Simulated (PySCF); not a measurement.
**Two runs on CHLaN**

System: CHLaN, charge +3.
Method of the first run: RKS PBE0, La def2-SVP with ECP46, N def2-SVP, C def2-SVP, H def2-SVP; non-relativistic Hamiltonian with a scalar-relativistic core potential; density fitting (PySCF 2.14.0).

Text and figures count atoms from 1; the logs count them from 0 in places.

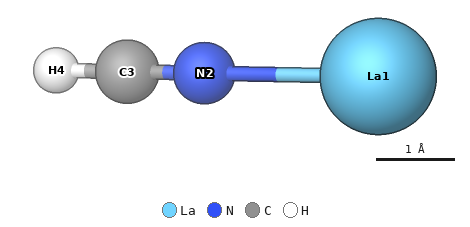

**Figure 1.** The input geometry (ball-and-stick view, seen at a tilt; atoms are numbered from 1 in the order of the input). Sticks mark near contacts. Bond lengths as drawn: C–H 1.07 Å, C–N 1.16 Å and La–N 2.62 Å.

## Input file, the first run
```python
mol = gto.M(atom='''
La     0.00000     0.00000     0.00000
N      0.00000     0.00000     2.62000
C      0.00000     0.00000     3.78000
H      0.00000     0.00000     4.85000''',
    basis={'La': 'def2-SVP', 'N': 'def2-SVP', 'C': 'def2-SVP', 'H': 'def2-SVP'},
    ecp={'La': 'def2-SVP'},
    charge=3, spin=0)
mf = dft.RKS(mol, xc='PBE0')
mf.grids.atom_grid = (50, 194)  # f atoms: at least (60, 302), unpruned
mf = mf.density_fit()  # La def2-universal-JKFIT, N def2-universal-JKFIT, C def2-universal-JKFIT, H def2-universal-JKFIT
mf.conv_tol = 1e-08; mf.max_cycle = 55
mf.kernel(dm0)
```

The script is an equivalent of the set-up of the self-consistent field. The run itself was carried out by a driver, which started from the orbitals of the step before it where there was one and computed the further properties.

Launched with:
```bash
OMP_NUM_THREADS=2 python <driver script>
```

Hardware: 2 threads of Arm Neoverse V2, 24 GiB of memory available, shared host.

## Output (the first run)
```
init E= -115.027069791397
  HOMO = -1.4224645870701  LUMO = -1.22700402070038  gap/eV = 5.31875
cycle= 1 E= -122.349360891653  delta_E= -7.32  |g|= 2.21  |ddm|= 2.83
cycle= 2 E= -113.341602997302  delta_E= 9.01  |g|= 2.84  |ddm|= 4.95
  HOMO = -1.16166437893784  LUMO = -1.0313369422104  gap/eV = 3.54639
cycle= 3 E= -123.057399920854  delta_E= -9.72  |g|= 1.22  |ddm|= 4.74
  HOMO = -1.18084781253389  LUMO = -0.710725462345563  gap/eV = 12.79268
cycle= 4 E= -123.188854375402  delta_E= -0.131  |g|= 1.26  |ddm|= 1.34
  HOMO = -1.01554734301952  LUMO = -0.694941465959458  gap/eV = 8.72413
cycle= 5 E= -123.529657003396  delta_E= -0.341  |g|= 0.317  |ddm|= 0.823
  HOMO = -0.894018811471321  LUMO = -0.731079951535338  gap/eV = 4.43379
cycle= 6 E= -123.560331229082  delta_E= -0.0307  |g|= 0.121  |ddm|= 0.557
  HOMO = -0.92235013906143  LUMO = -0.715273239206767  gap/eV = 5.63485
cycle= 7 E= -123.564972544193  delta_E= -0.00464  |g|= 0.00979  |ddm|= 0.145
  HOMO = -0.923841775233904  LUMO = -0.716633357641332  gap/eV = 5.63843
cycle= 8 E= -123.565005314719  delta_E= -3.28e-05  |g|= 0.000963  |ddm|= 0.0161
  HOMO = -0.924044545133543  LUMO = -0.71622717664164  gap/eV = 5.65500
cycle= 9 E= -123.565005755908  delta_E= -4.41e-07  |g|= 0.000181  |ddm|= 0.00193
  HOMO = -0.924027275869274  LUMO = -0.716239836507699  gap/eV = 5.65418
cycle= 10 E= -123.565005767756  delta_E= -1.18e-08  |g|= 2.11e-05  |ddm|= 0.000258
  HOMO = -0.92402582183687  LUMO = -0.716241760829925  gap/eV = 5.65409
cycle= 11 E= -123.565005767926  delta_E= -1.7e-10  |g|= 6.22e-06  |ddm|= 3.88e-05
  HOMO = -0.924022077932146  LUMO = -0.716243589337932  gap/eV = 5.65394
Extra cycle  E= -123.565005767927  delta_E= -7.67e-13  |g|= 6.76e-06  |ddm|= 1.62e-05
converged SCF energy = -123.565005767927
```

For the second run the input was changed thus:
```diff
-La     0.00000     0.00000     0.00000
-N      0.00000     0.00000     2.62000
-C      0.00000     0.00000     3.78000
-H      0.00000     0.00000     4.85000''',
+La     0.00000     0.00000    -0.48502
+N     -0.00000     0.00000     1.89246
+C     -0.00000     0.00000     3.05601
+H     -0.00000    -0.00000     4.16793''',
```

Predict how the results change.

With the same method and basis, the second run lies 6.3 kcal/mol lower. The HOMO goes from −25.14 to −26.21 eV. The LUMO goes from −19.49 to −19.15 eV. The SCF takes 10 iterations against 11.

## Output (the second run)
```
init E= -115.018765653735
  HOMO = -1.4507696450154  LUMO = -1.23709593869586  gap/eV = 5.81436
cycle= 1 E= -122.28525836978  delta_E= -7.27  |g|= 2.29  |ddm|= 2.89
  HOMO = -0.713278334025073  LUMO = -0.711926957611591  gap/eV = 0.03677
cycle= 2 E= -114.049495710763  delta_E= 8.24  |g|= 3.19  |ddm|= 4.98
  HOMO = -1.20943153055644  LUMO = -0.957725320041788  gap/eV = 6.84927
cycle= 3 E= -123.13387453466  delta_E= -9.08  |g|= 1.15  |ddm|= 4.69
  HOMO = -1.10795402518477  LUMO = -0.673040482726388  gap/eV = 11.83460
cycle= 4 E= -123.298215046762  delta_E= -0.164  |g|=  1.1  |ddm|= 1.56
  HOMO = -1.01417385216635  LUMO = -0.698513524341074  gap/eV = 8.58956
cycle= 5 E= -123.559199902198  delta_E= -0.261  |g|= 0.225  |ddm|= 0.761
  HOMO = -0.958616235096698  LUMO = -0.706868467435345  gap/eV = 6.85041
cycle= 6 E= -123.574022435238  delta_E= -0.0148  |g|= 0.0634  |ddm|= 0.287
  HOMO = -0.96334521460524  LUMO = -0.702233342821905  gap/eV = 7.10522
cycle= 7 E= -123.575030911688  delta_E= -0.00101  |g|= 0.00985  |ddm|= 0.0687
  HOMO = -0.963165011880902  LUMO = -0.7039016748064  gap/eV = 7.05491
cycle= 8 E= -123.575060759154  delta_E= -2.98e-05  |g|= 0.00127  |ddm|= 0.0152
  HOMO = -0.96316306259713  LUMO = -0.703636357635032  gap/eV = 7.06208
cycle= 9 E= -123.575061175009  delta_E= -4.16e-07  |g|= 9.08e-05  |ddm|= 0.00142
  HOMO = -0.963154419441459  LUMO = -0.703640881463062  gap/eV = 7.06172
cycle= 10 E= -123.575061177254  delta_E= -2.25e-09  |g|= 2.2e-05  |ddm|= 0.000104
  HOMO = -0.963166350645095  LUMO = -0.703635929592437  gap/eV = 7.06218
Extra cycle  E= -123.57506117726  delta_E= -5.83e-12  |g|= 2.27e-05  |ddm|= 5.65e-05
converged SCF energy = -123.57506117726
```

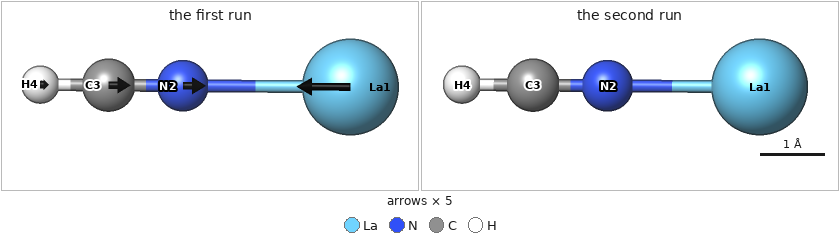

**Figure 2.** The two input geometries at one scale (ball-and-stick view, seen at a tilt). The black arrows on the first give the shifts of the atoms after the best rigid fit, magnified 5 times. The largest move after the best rigid fit is that of La1, 0.17 Å. Largest moves by element: La 0.17 Å, N 0.07 Å, C 0.07 Å, H 0.03 Å. Among the contacts that change: La1–N2 2.620 → 2.377 Å, C3–H4 1.070 → 1.112 Å.

## The two runs side by side

| quantity | the first run | the second run |
| --- | --- | --- |
| outcome | converged | converged |
| total energy (hartree) | −123.565006 | −123.575061 |
| HOMO (eV) | −25.14 | −26.21 |
| LUMO (eV) | −19.49 | −19.15 |
| SCF iterations | 11 | 10 |
| basis functions | 65 | 65 |

Of two timed runs behind this (inputs of 4 atoms), the shorter needed 0.4 s of wall time and the longer 1.5 s, on 2 threads of Arm Neoverse V2. The machines were shared with other jobs, which can slow a run.
